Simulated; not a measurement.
# Dielectric response of RbMgF3 (001), MgF2 faces films, part 5 of 5

Wanted: ε of perovskite RbMgF3 (001), MgF2 faces by finite fields on slabs, and the band edges against the vacuum where run.

Plane-wave DFT, PBE, built-in PAW (the session's first sound run).

So far. Step 24 (The bulk with HSE06): The gap is 9.60 eV. Step 25 (Band edges against the vacuum, levels HSE06): The program warns that the averaged potential varies by 0.46 eV in the slab's middle, which these edges carry as an error.

**26. A changed input**

This step: plane-wave DFT, PBE, built-in PAW.

System of this step: RbMgF3 (001), MgF2 faces, 2 units. The cell holds 13 atoms: 3 Mg, 8 F and 2 Rb. Its edges and angles: a = 4.060 Å, b = 4.060 Å, c = 26.120 Å, α = 90.0°, β = 90.0°, γ = 90.0°. It derives from RbMgF3 (perovskite RbMgF3). Vacuum lies along c.

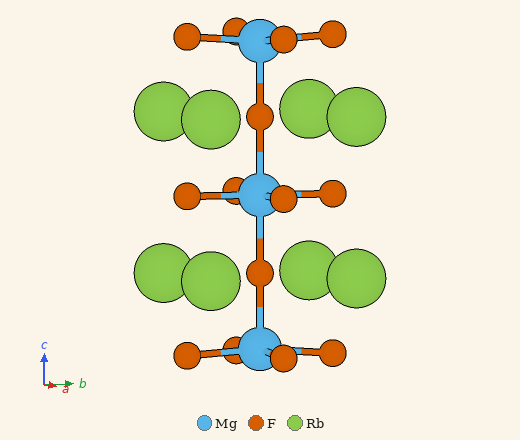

The cell of this step (magnesium blue, fluorine orange, rubidium green). Some periodic images of atoms are drawn too.

An input spoilt on purpose, to show how the run answers: it repeats the earlier run at 0.1 V/Å, 2 units with scf.max_iter to 1.

File input.yaml:

```yaml
crystal:
  lattice:
    - [4.06, 0.0, 0.0]
    - [0.0, 4.06, 0.0]
    - [0.0, 0.0, 26.12]
  atoms:
    - { symbol: Mg, position: [0.5, 0.5, 0.3433159644] }
    - { symbol: F, position: [0.0, 0.5, 0.3377725863] }
    - { symbol: F, position: [0.5, 0.0, 0.3377725863] }
    - { symbol: Rb, position: [0.0, 0.0, 0.4178302684] }
    - { symbol: F, position: [0.5, 0.5, 0.4204009821] }
    - { symbol: Mg, position: [0.5, 0.5, 0.4999999998] }
    - { symbol: F, position: [0.0, 0.5, 0.5] }
    - { symbol: F, position: [0.5, 0.0, 0.5] }
    - { symbol: Rb, position: [0.0, 0.0, 0.582169731] }
    - { symbol: F, position: [0.5, 0.5, 0.5795990183] }
    - { symbol: Mg, position: [0.5, 0.5, 0.6566840358] }
    - { symbol: F, position: [0.0, 0.5, 0.6622274138] }
    - { symbol: F, position: [0.5, 0.0, 0.6622274138] }
kpoints:
  mp_grid: { grid: [6, 6, 1] }
hamiltonian:
  xc: pbe
scf:
  occupations: { method: fixed }
  convergence: { dr2_threshold: 1.0e-10 }
  max_iter: 1
efield:
  axis: 3
  dipole_correction: true
  ramp_position: 0.9672
  ramp_width: 0.0657
  amplitude: 0.1
output:
  write_potential: true
  write_density: true
  volumetric_format: npy
```

Run with:

```
> dft run input.yaml --threads 4 --pin off --max-ram 8192MiB --backend cpu --events-out ev --progress --plain --runs-dir out
```

Numbers of over 12 decimals in the logs are rounded to 6 here.

Log:

```text
Engine: dft, aarch64-unknown-linux-gnu
Pseudopotentials: kind: paw
Pseudopotential: Mg, paw, valence charge 10, recommended cutoff 420 eV (normal), Mg.paw
Pseudopotential: F, paw, valence charge 7, recommended cutoff 420 eV (normal), F.paw
Pseudopotential: Rb, paw, valence charge 9, recommended cutoff 420 eV (normal), Rb.paw
Functional definition: PBE
  parameter kappa = 0.804
  parameter beta = 0.066725
  exchange = pbe_x(kappa = kappa, mu = beta*pi^2/3)
  correlation = pbe_c(beta = beta)
Crystal: 13 atoms, lattice volume = 430.552 Å³
Basis set: ecut = 420 eV, 8439 PW (Γ)
Bands: 65, of which v1, the nominal top of the filled ones, is band 52 counted from 1 (51 counted from 0)
Symmetry: 8 space group operations
k-points: 10 of 36
Non-local potential: Mg, projectors of the file, l = 0: 3, l = 1: 2, l = 2: 1
Non-local potential: F, projectors of the file, l = 0: 2, l = 1: 2, l = 2: 1
Non-local potential: Rb, projectors of the file, l = 0: 3, l = 1: 2, l = 2: 2
PAW form: soft (Blöchl's): semilocal exchange-correlation on the pseudo side does not see the compensation charge
PAW one-centre angular grid: Mg, 110 points (default); XC on 64 Gauss nodes
PAW one-centre angular grid: F, 110 points (default); XC on 64 Gauss nodes
PAW one-centre angular grid: Rb, 110 points (default); XC on 64 Gauss nodes
Initial density: superposition of atomic densities (neutral atoms: chi_scale 0, normalization atom, screened)
Initial wavefunctions: pseudopotential atomic-orbital guess
Functional: x = pbe(κ = 0.804, μ = 0.219515), c = pbe(β = 0.066725)
SCF iter   1: F=—  HF=-18799.520264 eV  |F-HF|=—  |Δ(HF+E_count)|=         —  Δρ=7.16e-2  dr2=2.17e1  ethr=3.10e-3  p=0.098 e·Å  D=4.11e-2 V/Å  ΔV_dip=-1.07 eV  dr2_dipole=1.82e-3  V_vac-E_F(+/−)=13.54/12.23 eV  ⟨swp⟩=21.5  Hψ=8700  notcnv=0
efield: sawtooth ramp at fractional position 0.9672 (set: `efield.ramp_position`, or a place that a band, a saddle search or an elastic batch's reference lends), width 0.0657; the density the first Hamiltonian is built on has a dipole p = 0.098 e·Å; the dipole correction subtracts the counter field D = 4.11e-2 V/Å, which shifts the + side's vacuum level by -1.07 eV against the − side's; the planar-averaged density in the ramp window peaks in size at 1.3e-6 e/Å³
preconditioner: auto → Resta (q_TF=auto, 2.153 Å⁻¹)  ε∞=1.7  [insulator: Δε(μ)=8.461 eV  Ē_g=18.864 eV  n_scr=68 (ndim 8)  ℏωp=16.0 eV  f_vac=0.553  ε∞_Penn≈1.7  vacuum switching on, ρ_ref=2.6e-2 e/Å³]
Error: did not converge after 1 iterations: dr2 = 2.17e1 (threshold 1.00e-10), under the density mixer `broyden`, which `scf.mixing.algorithm: auto` chose by the deck's other keys (type `scf.mixing.algorithm: broyden` to keep it); at k-index 0, counted from 0 in this SCF's own list of k-points, the highest band that the last eigensolve's fill by count filled, -7.755623 eV, and the lowest that it left empty, 1.032304  [...]
```

Run time: 4.1 s. Hardware: 4 threads of Arm Neoverse V1, shared host; peak memory 0.82 GiB.

No converged result was reached; the numbers in the log don't describe the system.

The program's message: “Error: did not converge after 1 iterations: dr2 = 2.17e1 (threshold 1.00e-10), under the density mixer `broyden`, which `scf.mixing.algorithm: auto` chose by the deck's other keys (type `scf.mixing.al …”

The fault put into the input: too few SCF iterations.

**27. Varying the input**

An input spoilt on purpose, to show how the run answers: it repeats the earlier run at 0.1 V/Å, 2 units with efield.amplitude from 0.1 to 0 and efield.dipole_correction from true to false, and scf.max_iter set to 100.

input.yaml, as its differences from that of step 26:

```diff
@@ -26,9 +26,9 @@
   convergence: { dr2_threshold: 1.0e-10 }
-  max_iter: 1
+  max_iter: 100
 efield:
   axis: 3
-  dipole_correction: true
+  dipole_correction: false
   ramp_position: 0.9672
   ramp_width: 0.0657
-  amplitude: 0.1
+  amplitude: 0
 output:
```

Log:

```text
Error: invalid value for `efield.amplitude`: is zero with dipole_correction: false — the section would apply nothing; set a non-zero amplitude, enable dipole_correction, or remove the block
```

Elapsed: 0.03 s, on 4 threads; peak memory 0.03 GiB.

The input was rejected at the start.

The program's message: “Error: invalid value for `efield.amplitude`: is zero with dipole_correction: false — the section would apply nothing; set a non-zero amplitude, enable dipole_correction, or remove the block”

The fault put into the input: a field block that applies nothing.

**28. Summary of results**

| Property | Result |
| --- | --- |
| electronic ε from the thickness series | 2.21 |
| static ε from the thickness series | 7.63 |
| local electronic ε, middle of 5 units | 2.21 |
| ionisation energy, levels by PBE | 7.84 eV |
| electron affinity, levels by PBE | 0.492 eV |
| ionisation energy, levels by HSE06 | 9.55 eV |
| electron affinity, levels by HSE06 | -0.0549 eV |

The films give an electronic ε of 2.21 and a static ε of 7.63. The slope of the series and the field inside the thickest film give 2.21 and 2.21, in agreement. Ions raise ε from 2.21 to 7.63. The static value rests on two thicknesses alone. HSE06 levels deepen the valence edge by 1.71 eV on the same PBE surface dipole. The bulk conduction edge lies above the vacuum level: a negative electron affinity. The alignment warns that the averaged potential still varies by 0.46 eV in the slab's middle, which the band edges carry as an error. The in-plane lattice constants are held at typed bulk values. Semilocal functionals tend to overestimate the electronic ε a little.

[Logs are printed without paths, hosts, clocks, repeated set-up lines and the standing remarks that a program may print on its own settings, such as how far it seeks lower states.]

[Hosts, paths, dates, database ids (printed as entryN), source tags and the programs' standing remarks are cut or masked in the printed files.]

[Maps of the electrostatic potential energy from the program leave out the sawtooth potential of an applied field or a dipole correction, so their vacuum need not be flat; planar profiles and work functions include it.]
